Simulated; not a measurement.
**Single-point calculation, with input and output: Mg4ClO4 (part 1 of 3)**

Mg4ClO4 (slab, 9 atoms in the cell), computed with DFT PBE+D3(BJ), scalar-relativistic, plane waves, PAW, PAW set soft_1.

The run did not end well.

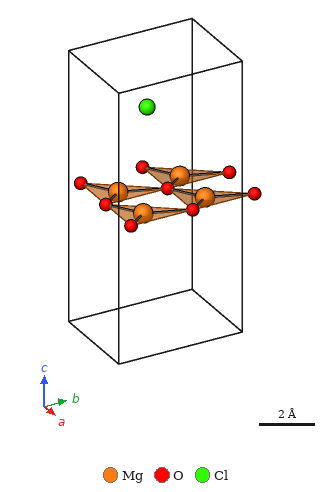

**Figure 1.** The input geometry (polyhedral view of the cell of the calculation, with the vacuum cut short, seen slightly off an axis; polyhedra are completed across the faces of the cell). An atom can appear more than once, as a periodic image.

**Input file**
```yaml
crystal:
  lattice:
    - [6.5890342365, 1.0e-10, 0.0]
    - [-3.2945171183, 5.7062710352, 0.0]
    - [0.0, 0.0, 17.3]
  atoms:
    - { symbol: Mg, position: [0.1666666667, 0.3333333333, 0.2312138728] }
    - { symbol: Mg, position: [0.1666666667, 0.8333333333, 0.2312138728] }
    - { symbol: Mg, position: [0.6666666667, 0.3333333333, 0.2312138728] }
    - { symbol: Mg, position: [0.6666666667, 0.8333333333, 0.2312138728] }
    - { symbol: O, position: [0.3333333333, 0.1666666667, 0.2312138728] }
    - { symbol: O, position: [0.3333333333, 0.6666666667, 0.2312138728] }
    - { symbol: O, position: [0.8333333333, 0.1666666667, 0.2312138728] }
    - { symbol: O, position: [0.8333333333, 0.6666666667, 0.2312138728] }
    - { symbol: Cl, position: [0.3333333333, 0.5, 0.4219653179], spin: 1.0 }
basis:
  ecutwfc: 420
kpoints:
  mp_grid: { grid: [6, 6, 1] }
hamiltonian:
  xc: pbe
  pseudopotentials: { kind: paw, paw: { folder: soft_1 } }
  dispersion: d3bj
scf:
  occupations: { method: gaussian, width: 0.05 }
output:
  forces: true
  eigenvalues: true
  populations: true
magnetization:
  spin_polarized: true
efield:
  axis: 3
  dipole_correction: true
  ramp_width: 0.04
```

Machine: 1 thread of Arm Neoverse V2, 24 GiB of memory available, shared host.

Run as:
```bash
dft run input.yaml --threads 1 --pin off --max-ram 3072MiB --backend cpu --events-out ev --progress --plain --runs-dir out
```

**Output**
```
Engine: dft, aarch64-unknown-linux-gnu
Pseudopotentials: kind: paw
Pseudopotential: Mg, paw, valence charge 10, recommended cutoff 420 eV (normal), [file]
Pseudopotential: O, paw, valence charge 6, recommended cutoff 420 eV (normal), [file]
Pseudopotential: Cl, paw, valence charge 7, recommended cutoff 420 eV (normal), [file]
Functional definition: PBE
  parameter kappa = 0.804
  parameter beta = 0.06672455060314922
  exchange = pbe_x(kappa = kappa, mu = beta*pi^2/3)
  correlation = pbe_c(beta = beta)
Crystal: 9 atoms, lattice volume = 650.460 Å³
Basis set: ecut = 420 eV, 12525 PW (Γ), exchange–correlation on 90×90×240 points (8 copies of the dense FFT grid, shifted against one another)
Bands: 45, of which v1, the nominal top of the filled ones, is band 36 counted from 1 (35 counted from 0)
Symmetry: 1 space group operations
k-points: 20 of 36 (time reversal used)
Non-local potential: Mg, projectors of the file, l = 0: 3, l = 1: 2, l = 2: 1
Non-local potential: O, projectors of the file, l = 0: 2, l = 1: 2, l = 2: 1
Non-local potential: Cl, projectors of the file, l = 0: 2, l = 1: 2, l = 2: 1
PAW form: soft (Blöchl's): semilocal exchange-correlation on the pseudo side does not see the compensation charge
PAW one-centre angular grid: Mg, 110 points (default); XC on 64 Gauss nodes
PAW one-centre angular grid: O, 110 points (default); XC on 64 Gauss nodes
PAW one-centre angular grid: Cl, 110 points (default); XC on 64 Gauss nodes
Initial density: superposition of atomic densities (neutral atoms: chi_scale 0, normalization atom)
Starting moments: Σ|m| = 1 μB on 1 of 9 sites
Initial wavefunctions: pseudopotential atomic-orbital guess
Functional: x = pbe(κ = 0.804, μ = 0.2195149727645171), c = pbe(β = 0.06672455060314922)
```

Time and hardware: the PBE+D3(BJ) single point behind this (9 atoms in its input) was stopped at its time limit after 6.3 min of wall time on one thread of Arm Neoverse V2. The machine was shared with other jobs. The program was a development build.
